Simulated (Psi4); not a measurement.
# triplet Si2H4ClF: levels of theory compared

Wanted: a comparison of 4 runs (U-wB97M-V/def2-SVP, U-wB97X/def2-SVP, UBHLYP/def2-SVP, UCAM-B3LYP/def2-SVP) of triplet Si2H4ClF. 

The calculation is run with Psi4 1.11.

1 further run of the same task is left out (set aside as unsound or not needed).

## Step 1: Starting point

The species is Si2H4ClF (8 atoms), meant as a triplet with charge 0. As SMILES of the parent species, `F[SiH]([SiH3])Cl`. The coordinates come from a PBE0-D4/def2-TZVP relaxation. That shape belongs to the parent species and isn't relaxed for this state.

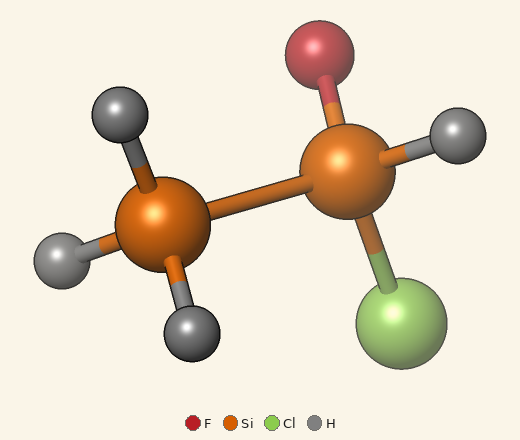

Viewed from a chosen angle; fluorine red, silicon orange, chlorine green, hydrogen grey.

## Step 2: The energy at U-wB97M-V/def2-SVP (run 1)

Input file clfh4si2.inp:

```
memory 1.6 GB

molecule geom {
  0 3
  F     -1.329000     1.796800     0.161200
  Si    -0.382900     0.812800    -0.667700
  Si     0.539000    -0.793000     0.761300
  Cl    -1.534100    -0.130100    -2.075900
  H      0.596600     1.655400    -1.392300
  H      1.355700    -0.131100     1.812300
  H      1.403500    -1.693800    -0.044400
  H     -0.556600    -1.574100     1.389600
  symmetry c1
  no_reorient
  no_com
}

set reference uks
set puream true
set e_convergence 1e-09
set d_convergence 1e-08
set scf_type pk
set dft_radial_points 99
set dft_spherical_points 590
set maxiter 100

e_tot, wfn = energy('wb97m-v/def2-SVP', return_wfn=True)
```

Command:

```
$ psi4 -n 1 clfh4si2.inp clfh4si2.out
```

clfh4si2.out:

```text
[...]
  Running in c1 symmetry.
[...]
  Nuclear repulsion =  276.204993495700592
[...]
  Multiplicity = 3
[...]
  Nalpha       = 30
  Nbeta        = 28
[...]
    Number of basis functions: 88
[...]
   @UKS iter   1: -1140.72320546905098   -2.66395e-01   4.12326e-03 DIIS/ADIIS
[...]
   @UKS iter  24: -1140.78855979304512   -1.43245e-11   7.19022e-09 DIIS
[...]
   @S^2 Observed:                2.002804588E+00
[...]
    Orbital Energies [Eh]
    ---------------------
    Alpha Occupied:
       1A   -101.860992     2A    -66.487120     3A    -66.443202
       4A    -24.912489     5A     -9.662376     6A     -7.372112
       7A     -7.368087     8A     -7.365331     9A     -5.527267
      10A     -5.489774    11A     -3.848310    12A     -3.845412
      13A     -3.843548    14A     -3.812802    15A     -3.805727
      16A     -3.804540    17A     -1.310109    18A     -0.968714
      19A     -0.719485    20A     -0.657777    21A     -0.584648
      22A     -0.572722    23A     -0.563288    24A     -0.496523
      25A     -0.476218    26A     -0.471513    27A     -0.466982
      28A     -0.446771    29A     -0.415452    30A     -0.152439
    Alpha Virtual:
[...]
  @UKS Final Energy: -1140.78855979304512
   => Energetics <=
    Nuclear Repulsion Energy =            276.2049934957005917
    One-Electron Energy =               -2128.3167413979545017
    Two-Electron Energy =                 773.4303818208854864
    DFT Exchange-Correlation Energy =     -62.3454894677768223
    Empirical Dispersion Energy =           0.0000000000000000
    VV10 Nonlocal Energy =                  0.2382957561002778
    Total Energy =                      -1140.7885597930448967
[...]
 Multipole Moments:
 ------------------------------------------------------------------------------------
     Multipole            Electronic (a.u.)      Nuclear  (a.u.)        Total (a.u.)
 ------------------------------------------------------------------------------------
 L = 1.  Multiply by 2.5417464519 to convert [e a0] to [Debye]
 Dipole X            :         62.9962447          -62.4669758            0.5292689
 Dipole Y            :        -23.9005498           23.6085375           -0.2920124
 Dipole Z            :         58.1787914          -58.1353456            0.0434459
 Magnitude           :                                                    0.6060399
[...]
```

Wall time 3.1 min (1 thread of AMD EPYC 9R45 (Zen 5), shared host); peak memory 1.1 GiB.

## Step 3: Energy and forces at U-wB97X/def2-SVP (run 2)

Input file job.py:

```python
import psi4

psi4.set_memory('1600 MB')
psi4.set_num_threads(1)
psi4.set_output_file('run.log', False)

molecule = psi4.geometry("""
0 3
F
Si 1 1.597009
Si 2 2.338917 1 109.84143
Cl 2 2.048743 1 107.90538 3 118.69745
H 2 1.481364 1 107.16542 4 115.25127
H 3 1.48651 2 110.04862 5 60.51712
H 3 1.485918 6 109.49091 2 118.94799
H 3 1.484997 7 109.86345 6 -120.78484
symmetry c1
no_reorient
no_com
""")

options = {'basis': 'def2-SVP', 'reference': 'uks', 'puream': True, 'e_convergence': 1e-09, 'd_convergence': 1e-08, 'scf_type': 'pk', 'dft_radial_points': 99, 'dft_spherical_points': 590, 'maxiter': 100}
psi4.set_options(options)

e_tot = psi4.gradient("wb97x")
print('gradient / Eh bohr^-1')
print(e_tot.np.round(6))
```

Command:

```
$ python job.py
```

run.log:

```text
[...]
  Running in c1 symmetry.
[...]
  Nuclear repulsion =  276.205007975805472
[...]
  Multiplicity = 3
[...]
  Nalpha       = 30
  Nbeta        = 28
[...]
    Number of basis functions: 88
[...]
   @UKS iter   1: -1140.78241325763065   -2.87458e-01   4.33340e-03 DIIS/ADIIS
[...]
   @UKS iter  24: -1140.85740682528558   -7.73070e-12   5.61734e-09 DIIS
[...]
   @S^2 Observed:                2.004331458E+00
[...]
  @UKS Final Energy: -1140.85740682528558
   => Energetics <=
    Nuclear Repulsion Energy =            276.2050079758054721
    One-Electron Energy =               -2128.4832030609863978
    Two-Electron Energy =                 773.0571877050414287
    DFT Exchange-Correlation Energy =     -61.6363994451462034
    Empirical Dispersion Energy =           0.0000000000000000
    VV10 Nonlocal Energy =                  0.0000000000000000
    Total Energy =                      -1140.8574068252855795
[...]
 Multipole Moments:
 ------------------------------------------------------------------------------------
     Multipole            Electronic (a.u.)      Nuclear  (a.u.)        Total (a.u.)
 ------------------------------------------------------------------------------------
 L = 1.  Multiply by 2.5417464519 to convert [e a0] to [Debye]
 Dipole X            :          3.3426539           -3.6284265           -0.2857727
 Dipole Y            :          6.5794435           -6.9835394           -0.4040958
 Dipole Z            :         -3.3255249            3.7860362            0.4605113
 Magnitude           :                                                    0.6760400
[...]
  -Total Gradient:
     Atom            X                  Y                   Z
    ------   -----------------  -----------------  -----------------
       1       -0.005118853542    -0.006483747608     0.028574720021
       2        0.003943893341    -0.010124049731    -0.027346290711
       3        0.001304922768     0.006677616070     0.003668001687
       4       -0.009636439487     0.002552926913     0.005802697777
       5        0.010199117991     0.006094152881     0.003784440962
       6        0.007228614530    -0.002489993995    -0.001389556144
       7       -0.000836757980     0.006358595105    -0.011853025894
       8       -0.006946919544    -0.002468053412    -0.000960704562
[...]
```

On the terminal:

```text
gradient / Eh bohr^-1
[[-0.005119 -0.006484  0.028575]
 [ 0.003944 -0.010124 -0.027346]
 [ 0.001305  0.006678  0.003668]
 [-0.009636  0.002553  0.005803]
 [ 0.010199  0.006094  0.003784]
 [ 0.007229 -0.00249  -0.00139 ]
 [-0.000837  0.006359 -0.011853]
 [-0.006947 -0.002468 -0.000961]]
```

Wall time 35 s (1 thread of AMD EPYC 9R45 (Zen 5), shared host); peak memory 0.81 GiB.

## Step 4: Energy and gradient at UBHLYP/def2-SVP (run 3)

Input file calc.in:

```
memory 1600 MB

molecule m {
  0 3
  F
  Si 1 1.597009
  Si 2 2.338917 1 109.84143
  Cl 2 2.048743 1 107.90538 3 118.69745
  H 2 1.481364 1 107.16542 4 115.25127
  H 3 1.48651 2 110.04862 5 60.51712
  H 3 1.485918 6 109.49091 2 118.94799
  H 3 1.484997 7 109.86345 6 -120.78484
  units angstrom
  symmetry c1
}

set basis def2-SVP
set reference uks
set puream true
set e_convergence 1e-09
set d_convergence 1e-08
set scf_type pk
set dft_radial_points 99
set dft_spherical_points 590
set maxiter 100

gradient('bhhlyp')
print_variables()
```

Command:

```
$ psi4 calc.in calc.out -n 1
```

calc.out:

```text
[...]
  Running in c1 symmetry.
[...]
  Nuclear repulsion =  276.205007975805472
[...]
  Multiplicity = 3
[...]
  Nalpha       = 30
  Nbeta        = 28
[...]
    Number of basis functions: 88
[...]
   @UKS iter   1: -1140.77788184028782   -2.12330e-01   4.21988e-03 DIIS/ADIIS
[...]
   @UKS iter  22: -1140.85016202648012   -2.95586e-12   4.48514e-09 DIIS
[...]
   @S^2 Observed:                2.006116231E+00
[...]
  @UKS Final Energy: -1140.85016202648012
   => Energetics <=
    Nuclear Repulsion Energy =            276.2050079758054721
    One-Electron Energy =               -2128.5414348587919449
    Two-Electron Energy =                 753.6491310674421129
    DFT Exchange-Correlation Energy =     -42.1628662109357606
    Empirical Dispersion Energy =           0.0000000000000000
    VV10 Nonlocal Energy =                  0.0000000000000000
    Total Energy =                      -1140.8501620264801204
[...]
 Multipole Moments:
 ------------------------------------------------------------------------------------
     Multipole            Electronic (a.u.)      Nuclear  (a.u.)        Total (a.u.)
 ------------------------------------------------------------------------------------
 L = 1.  Multiply by 2.5417464519 to convert [e a0] to [Debye]
 Dipole X            :          3.3636883           -3.6284265           -0.2647383
 Dipole Y            :          6.6210206           -6.9835394           -0.3625188
 Dipole Z            :         -3.2522599            3.7860362            0.5337763
 Magnitude           :                                                    0.6974406
[...]
  -Total Gradient:
     Atom            X                  Y                   Z
    ------   -----------------  -----------------  -----------------
       1       -0.004871771903    -0.005762383647     0.016571096698
       2        0.006645882413    -0.015234124151    -0.020652695761
       3        0.001127040826     0.014927916049     0.005791957596
       4       -0.010630481201     0.001856192806     0.006345923818
       5        0.008602400683     0.006837526633     0.006267272354
       6        0.004523709284    -0.004182628405    -0.003195127840
       7       -0.001004901141     0.004929595815    -0.007947297738
       8       -0.004377911145    -0.003359193844    -0.003183463389
[...]
```

It took 36 s on 1 thread of AMD EPYC 9R45 (Zen 5), shared host; peak memory 0.75 GiB.

## Step 5: Energy and gradient at UCAM-B3LYP/def2-SVP (run 4)

Input file clfh4si2.xyz:

```xyz
8
ClFH4Si2
F     -1.329000     1.796800     0.161200
Si    -0.382900     0.812800    -0.667700
Si     0.539000    -0.793000     0.761300
Cl    -1.534100    -0.130100    -2.075900
H      0.596600     1.655400    -1.392300
H      1.355700    -0.131100     1.812300
H      1.403500    -1.693800    -0.044400
H     -0.556600    -1.574100     1.389600
```

Input file clfh4si2.py:

```python
import psi4

psi4.set_memory('1600 MB')
psi4.set_num_threads(1)
psi4.set_output_file('clfh4si2.out', False)

with open('clfh4si2.xyz') as f:
    atoms = ''.join(f.readlines()[2:])
geom = psi4.geometry('0 3\n' + atoms + 'symmetry c1')

options = {'basis': 'def2-SVP', 'reference': 'uks', 'puream': True, 'e_convergence': 1e-09, 'd_convergence': 1e-08, 'scf_type': 'pk', 'dft_radial_points': 99, 'dft_spherical_points': 590, 'maxiter': 100}
psi4.set_options(options)

E, wfn = psi4.gradient("cam-b3lyp", return_wfn=True)
psi4.oeprop(wfn, "WIBERG_LOWDIN_INDICES", "DIPOLE", "MULLIKEN_CHARGES", title="CAM-B3LYP")
print('gradient / Eh bohr^-1')
print(E.np.round(6))
print(f'energy = {wfn.energy():.10f} Eh')
```

Command:

```
$ python clfh4si2.py
```

clfh4si2.out:

```text
[...]
  Running in c1 symmetry.
[...]
  Nuclear repulsion =  276.204993495700592
[...]
  Multiplicity = 3
[...]
  Nalpha       = 30
  Nbeta        = 28
[...]
    Number of basis functions: 88
[...]
   @UKS iter   1: -1140.80929733681910   -2.08074e-01   4.48948e-03 ADIIS/DIIS
[...]
   @UKS iter  22: -1140.88694638716333   -1.31877e-11   6.61265e-09 DIIS
[...]
   @S^2 Observed:                2.004633928E+00
[...]
  @UKS Final Energy: -1140.88694638716333
   => Energetics <=
    Nuclear Repulsion Energy =            276.2049934957005917
    One-Electron Energy =               -2128.5179283304419187
    Two-Electron Energy =                 773.6725042777618455
    DFT Exchange-Correlation Energy =     -62.2465158301838457
    Empirical Dispersion Energy =           0.0000000000000000
    VV10 Nonlocal Energy =                  0.0000000000000000
    Total Energy =                      -1140.8869463871633343
[...]
  -Total Gradient:
     Atom            X                  Y                   Z
    ------   -----------------  -----------------  -----------------
       1        0.018938785655    -0.014310444619    -0.006351398473
       2       -0.017270525111     0.007335003682     0.020432757664
       3        0.001204259330    -0.000528229776    -0.011324531912
       4        0.012234702234     0.003913241312    -0.001536714636
       5       -0.006430728655    -0.006694745346    -0.008358975387
       6       -0.005947719199    -0.003622655180     0.001977265606
       7       -0.006816634443     0.009951847362     0.001304554551
       8        0.004063476372     0.003956049417     0.003837492717
[...]
 Multipole Moments:
 ------------------------------------------------------------------------------------
     Multipole            Electronic (a.u.)      Nuclear  (a.u.)        Total (a.u.)
 ------------------------------------------------------------------------------------
 L = 1.  Multiply by 2.5417464519 to convert [e a0] to [Debye]
 Dipole X            :         -5.9706333            6.5030866            0.5324533
 Dipole Y            :          3.3788916           -3.6919599           -0.3130684
 Dipole Z            :         -4.4553220            4.5109509            0.0556289
 Magnitude           :                                                    0.6201717
[...]
```

Standard output:

```text
gradient / Eh bohr^-1
[[ 0.018939 -0.01431  -0.006351]
 [-0.017271  0.007335  0.020433]
 [ 0.001204 -0.000528 -0.011325]
 [ 0.012235  0.003913 -0.001537]
 [-0.006431 -0.006695 -0.008359]
 [-0.005948 -0.003623  0.001977]
 [-0.006817  0.009952  0.001305]
 [ 0.004063  0.003956  0.003837]]
energy = -1140.8869463872 Eh
```

Wall time 44 s (1 thread of AMD EPYC 9R45 (Zen 5), shared host); peak memory 0.8 GiB.

## Step 6: All runs side by side

```
run                level      task   energy (Eh)  dipole moment (D)  HOMO energy (eV)   ⟨S²⟩  wall time
  1   U-wB97M-V/def2-SVP    energy  -1140.788560               1.54             -4.15  2.003    3.1 min
  2     U-wB97X/def2-SVP  gradient  -1140.857407               1.72             -4.50  2.004       35 s
  3      UBHLYP/def2-SVP  gradient  -1140.850162               1.77             -3.23  2.006       36 s
  4  UCAM-B3LYP/def2-SVP  gradient  -1140.886946               1.58             -3.54  2.005       44 s
```

## Step 7: Outcome

| quantity | value |
| --- | --- |
| run 4: total energy | -1140.88695 Eh |
| run 4: dipole moment | 1.58 D |
| run 4: HOMO energy (highest over α and β) | -3.54 eV |
| run 4: ⟨S²⟩ | 2.005 |
| run 4: largest force on an atom | 1.427 eV/Å |

The dipole moment (its size) runs from 1.54 D (U-wB97M-V/def2-SVP) to 1.77 D (UBHLYP/def2-SVP). Totals of different functionals can't be ranked against each other. All runs together took 5.1 min, the longest 3.1 min.
